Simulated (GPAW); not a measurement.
# Te2Pd (1T monolayer): changed settings of a GW run in GPAW

What do changed inputs do to GW on Te2Pd (1T monolayer)?

Main program and level: GPAW 26.7.0; PBE and many-body steps on it, plane waves.

**1. The starting structure**

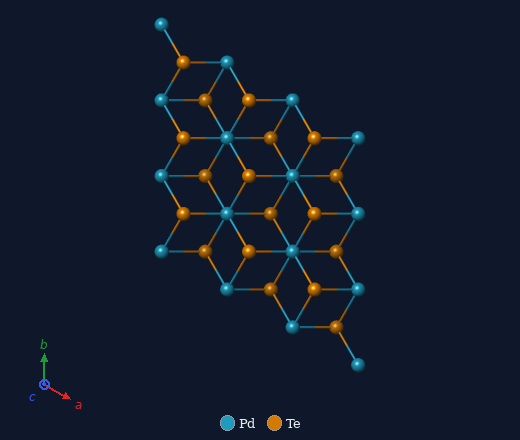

The starting structure, seen from above (palladium blue, tellurium orange). 3×3×1 cells are drawn. Some periodic images of atoms are drawn too.

The cell holds 3 atoms: 1 Pd and 2 Te. Cell: a = 4.029 Å, b = 4.029 Å, c = 14.400 Å, α = 90.0°, β = 90.0°, γ = 120.0°. Vacuum lies along c.

Coordinates:

```xyz
3
Lattice="4.0291 0.0000 0.0000 -2.0145 3.4893 0.0000 0.0000 0.0000 14.4000" Properties=species:S:1:pos:R:3
Pd    0.0000    0.0000    7.2000
Te    0.0000    2.3262    8.5708
Te    2.0145    1.1631    5.8292
```

The structure was relaxed with PBE. The runs that relaxed it are not among those shown. Spin-orbit coupling is left out unless a step names it.

**2. Base**

This step: GPAW 26.7.0; G0W0 on PBE, plane waves, PAW.

Now the one-shot GW correction: screening in the RPA, then the self-energy of the levels asked for.

run.py

```python
import json
import numpy as np
from gpaw.mpi import world
from gpaw.response.g0w0 import G0W0

gw = G0W0('full.gpw',
    filename='gw',
    kpts=[0, 1],
    bands=(12, 16),
    ecut=24,
    nbands=54,
    truncation='2D',
    integrate_gamma='sphere',
    q0_correction=True,
    frequencies={'type': 'nonlinear', 'domega0': 0.15, 'omega2': 15.0},
    eta=0.1,
    nblocksmax=True)
gw.calculate()
res = {mode: {k: v for k, v in r.items() if k != 'sigma_eskwn'}
       for mode, r in gw.all_results.items()}

if world.rank == 0:
    with open('result.json', 'w') as f:
        json.dump(res, f, default=lambda x: x.tolist())
```

Launch:

```sh
$ mpirun -n 8 gpaw python run.py
```

Numbers of over 12 decimals in the logs are rounded to 6 here.

The log of the run:

```text
Using integrator: PointIntegrator
NonLinearFrequencyDescriptor(from 0.000 to 72.497 eV, 162 points)
Nonperiodic BCs:  [False False  True]
Using integrator: PointIntegrator
NonLinearFrequencyDescriptor(from 0.000 to 72.497 eV, 162 points)
Nonperiodic BCs:  [False False  True]
Applying analytical 2D correction to W:
    Evaluating Gamma point contribution to W on a 23x23x1 grid
  ___  _ _ _
 |   || | | |
 | | || | | |
 |__ ||_____|
 |___|

BZ k-points: Symmetries present (total): 12

  [... matrices ...]
36 k-points: 6 x 6 x 1 Monkhorst-Pack grid + [1/12,1/12,0.000000]
7 k-points in the irreducible part of the Brillouin zone
       k-points in crystal coordinates                weights
   0:     0.00000000    0.00000000    0.00000000          1/36
   1:     0.16666667    0.00000000    0.00000000          6/36
   2:     0.33333333   -0.16666667    0.00000000          6/36
   3:     0.33333333    0.00000000    0.00000000          6/36
   4:     0.33333333    0.33333333    0.00000000          2/36
   5:     0.50000000    0.33333333    0.00000000         12/36
   6:     0.50000000    0.50000000    0.00000000          3/36

Distributing spins, k-points and bands (1 x 2 x 4) over 1 process
Number of blocks: 8

Quasi particle states:
k-points (IBZ indices): [0, 1]
Band range: (12, 16)
  [... matrices ...]
Computational parameters:
Plane wave cut-off: 24 eV
Number of bands: 54
Coulomb cutoff: 2D
Broadening: 0.1 eV

fxc modes: GW
Kernel: RPA
Using full-frequency real axis integration
Summing all q:

Calculating screened Coulomb potential
2D Coulomb truncation
NonLinearFrequencyDescriptor(from 0.000 to 72.497 eV, 162 points)
Removing empty qpoint cache files...

Calculating chi0 body with:
    Ground state adapter containing:
    Number of spins: 1
    Number of kpoints: 36
    Number of irreducible kpoints: 7
    Number of completely occupied states: 14
    Number of partially occupied states: 14
    Occupied states memory: 6.15234375 M / cpu

    Linear response parametrization:
    q_c: [1.3877787807814457e-17, 1.3877787807814457e-17, 0.0]
    Number of frequency points: 162
    Planewave cutoff: 24.0
    Number of bands: 54
    Number of planewaves: 65
    Broadening (eta): 0.1
    comm.size: 8
    kncomm.size: 1
    blockcomm.size: 8

    Memory estimate of potentially large arrays:
        chi0_wGG: 1.305485 M / cpu
Integrating chi0 body.

Symmetries of q_c:
    Direct symmetries (Uq -> q): 12
    Indirect symmetries (TUq -> q): 0
In total 12 allowed symmetries.

  [... matrices ...]
7 groups of equivalent kpoints. 80.555556% reduction.

Integral kind: spectral function
Integrating chi0 head and wings.

Symmetries of q_c:
    Direct symmetries (Uq -> q): 12
    Indirect symmetries (TUq -> q): 0
In total 12 allowed symmetries.

  [... matrices ...]
7 groups of equivalent kpoints. 80.555556% reduction.

Integral kind: spectral function wings

Calculating chi0 body with:
    Ground state adapter containing:
    Number of spins: 1
    Number of kpoints: 36
    Number of irreducible kpoints: 7
    Number of completely occupied states: 14
    Number of partially occupied states: 14
[... the further q-points ...]

Results:
f:      Occupation numbers
eps:     KS-eigenvalues [eV]
vxc:     KS vxc [eV]
exx:     Exact exchange [eV]
sigma:   Self-energies [eV]
dsigma:  Self-energy derivatives
Z:       Renormalization factors
qp:      QP-energies [eV]

k-point 0 (0): (0.000, 0.000, 0.000)                GW
band       f     eps     vxc     exx   sigma  dsigma       Z      qp
                                                                   GW
  12   1.000  -0.137 -14.880 -15.581   1.359  -0.470   0.680   0.311
  13   1.000  -0.137 -14.880 -15.581   1.359  -0.470   0.680   0.311
  14   0.000   1.538 -19.634 -16.695  -1.466  -0.546   0.647   2.492
  15   0.000   1.538 -19.634 -16.695  -1.465  -0.546   0.647   2.492

k-point 1 (1): (0.167, 0.000, 0.000)                GW
band       f     eps     vxc     exx   sigma  dsigma       Z      qp
                                                                   GW
  12   1.000  -0.553 -16.029 -17.320   1.842  -0.477   0.677  -0.180
  13   1.000  -0.412 -13.158 -14.054   1.303  -0.507   0.663  -0.142
  14   0.000   0.362 -18.118 -15.817  -1.070  -0.488   0.672   1.189
  15   0.000   1.387 -18.516 -15.387  -1.659  -0.529   0.654   2.349
```

The job ended after 19 s (8 MPI ranks of Arm Neoverse V2, shared host; peak memory 2.9 GiB; 2.3 min of CPU time).

Numbers from this step:

- G0W0 gap on the points computed: 0.8782 eV
- least direct G0W0 gap on the computed points: 1.331 eV
- Z at the valence top: 0.6805
- Z at the conduction bottom: 0.6722
- starting gap on the mesh: 0.4984 eV
- k of the valence top: 0, 0, 0
- k of the conduction bottom: 0.1667, 0, 0

The gap on the mesh goes from 0.50 eV to 0.88 eV, a correction of +0.38 eV.

**3. No empty band in the sums**

run.py: that of step 2 with these lines changed.

```diff
@@ -9,4 +9,4 @@
     bands=(12, 16),
-    ecut=24,
-    nbands=54,
+    ecut=32,
+    nbands=14,
     truncation='2D',
```

Launch:

```sh
$ mpirun -n 8 gpaw python run.py
```

The log of the run:

```text
Using integrator: PointIntegrator
NonLinearFrequencyDescriptor(from 0.000 to 51.722 eV, 143 points)
Nonperiodic BCs:  [False False  True]
Using integrator: PointIntegrator
NonLinearFrequencyDescriptor(from 0.000 to 51.722 eV, 143 points)
Nonperiodic BCs:  [False False  True]
Applying analytical 2D correction to W:
    Evaluating Gamma point contribution to W on a 23x23x1 grid
  ___  _ _ _
 |   || | | |
 | | || | | |
 |__ ||_____|
 |___|

BZ k-points: Symmetries present (total): 12

  [... matrices ...]
36 k-points: 6 x 6 x 1 Monkhorst-Pack grid + [1/12,1/12,0.000000]
7 k-points in the irreducible part of the Brillouin zone
       k-points in crystal coordinates                weights
   0:     0.00000000    0.00000000    0.00000000          1/36
   1:     0.16666667    0.00000000    0.00000000          6/36
   2:     0.33333333   -0.16666667    0.00000000          6/36
   3:     0.33333333    0.00000000    0.00000000          6/36
   4:     0.33333333    0.33333333    0.00000000          2/36
   5:     0.50000000    0.33333333    0.00000000         12/36
   6:     0.50000000    0.50000000    0.00000000          3/36

Distributing spins, k-points and bands (1 x 2 x 4) over 1 process
Number of blocks: 8

Quasi particle states:
k-points (IBZ indices): [0, 1]
Band range: (12, 16)
  [... matrices ...]
Computational parameters:
Plane wave cut-off: 32 eV
Number of bands: 14
Coulomb cutoff: 2D
Broadening: 0.1 eV

fxc modes: GW
Kernel: RPA
Using full-frequency real axis integration
Summing all q:

Calculating screened Coulomb potential
2D Coulomb truncation
NonLinearFrequencyDescriptor(from 0.000 to 51.722 eV, 143 points)
Removing empty qpoint cache files...

Calculating chi0 body with:
    Ground state adapter containing:
    Number of spins: 1
    Number of kpoints: 36
[...]
q_c: [1.3877787807814457e-17, 1.3877787807814457e-17, 0.0]
    Number of frequency points: 143
    Planewave cutoff: 32.0
    Number of bands: 14
    Number of planewaves: 79
    Broadening (eta): 0.1
    comm.size: 8
    kncomm.size: 1
    blockcomm.size: 8

    Memory estimate of potentially large arrays:
        chi0_wGG: 1.702238 M / cpu
Integrating chi0 body.

Symmetries of q_c:
    Direct symmetries (Uq -> q): 12
    Indirect symmetries (TUq -> q): 0
In total 12 allowed symmetries.

  [... matrices ...]
7 groups of equivalent kpoints. 80.555556% reduction.

Integral kind: spectral function
Integrating chi0 head and wings.

Symmetries of q_c:
    Direct symmetries (Uq -> q): 12
    Indirect symmetries (TUq -> q): 0
In total 12 allowed symmetries.

  [... matrices ...]
7 groups of equivalent kpoints. 80.555556% reduction.

Integral kind: spectral function wings

Calculating chi0 body with:
    Ground state adapter containing:
    Number of spins: 1
    Number of kpoints: 36
    Number of irreducible kpoints: 7
    Number of completely occupied states: 14
    Number of partially occupied states: 14
[... the further q-points ...]

Results:
f:      Occupation numbers
eps:     KS-eigenvalues [eV]
vxc:     KS vxc [eV]
exx:     Exact exchange [eV]
sigma:   Self-energies [eV]
dsigma:  Self-energy derivatives
Z:       Renormalization factors
qp:      QP-energies [eV]

k-point 0 (0): (0.000, 0.000, 0.000)                GW
band       f     eps     vxc     exx   sigma  dsigma       Z      qp
                                                                   GW
  12   1.000  -0.137 -14.880 -15.581   0.000   0.000   1.000  -0.838
  13   1.000  -0.137 -14.880 -15.581   0.000   0.000   1.000  -0.838
  14   0.000   1.538 -19.634 -16.695   0.000   0.000   1.000   4.478
[...]
k-point 1 (1): (0.167, 0.000, 0.000)                GW
band       f     eps     vxc     exx   sigma  dsigma       Z      qp
                                                                   GW
[...]
14   0.000   0.362 -18.118 -15.817   0.000   0.000   1.000   2.662
  15   0.000   1.387 -18.516 -15.387   0.000   0.000   1.000   4.516
```

The job ended after 14 s (8 MPI ranks; peak memory 2.5 GiB).

The run ended normally, though the input holds a fault or crude settings.

The fault put into this input: no empty band in the sums. It printed a gap of 3.50 eV, an artefact of the input.

**4. The runs together**

Times are wall times on 8 MPI ranks of Arm Neoverse V2, shared host, good to a factor of about two.

```csv
run,mesh,bands,screening cutoff (eV),DFT gap (eV),gap on the mesh (eV),direct (eV),time
base,6×6×1,54,24,0.498,0.878,1.331,19 s
```

**5. Summary of results**

```
base         : 0.878 eV
known limits : not at the basis limit; no spin polarisation; d states lean on the start; no spin-orbit coupling
```

In words: Bands and cutoff are finite, so the gap is not at the basis limit. The miss can reach some tenths of an eV and take either sign; the mesh is an error of its own. These stock PAW sets were not made for GW; the filled d or f shell of Te lies in the frozen core, which bears on start and correction. In the G0W0 run levels were corrected at 2 k points alone, so a gap called «on the mesh» is the least over those, and an edge elsewhere would be missed. A denser mesh or path gives a starting gap of 0.26 eV: the GW mesh misses a band edge, so its gaps are not the fundamental one. Mesh or cutoff lie under what a gap needs, so these runs test behaviour and cost; their gaps are not to be quoted. The runs have no spin polarisation. For a closed low-spin shell that is the natural state; where a d or f shell is open it is a constraint, and the gap is then not the crystal's own. With d states at the gap, one-shot GW leans hard on its start. The many-body steps are scalar-relativistic: spin-orbit coupling is not in them.

[Paths, hosts, dates, memory and timing lines, banners, echoed tables and standing remarks are left out of the program output.]

[Logs are printed without paths, hosts, clocks, repeated set-up lines and the standing remarks that a program may print on its own settings, such as how far it seeks lower states.]

[Runs of the session that timed out or met a known fault of the program may be left out.]

[Hosts, paths, dates, database ids (printed as entryN), source tags and the programs' standing remarks are cut or masked in the printed files.]
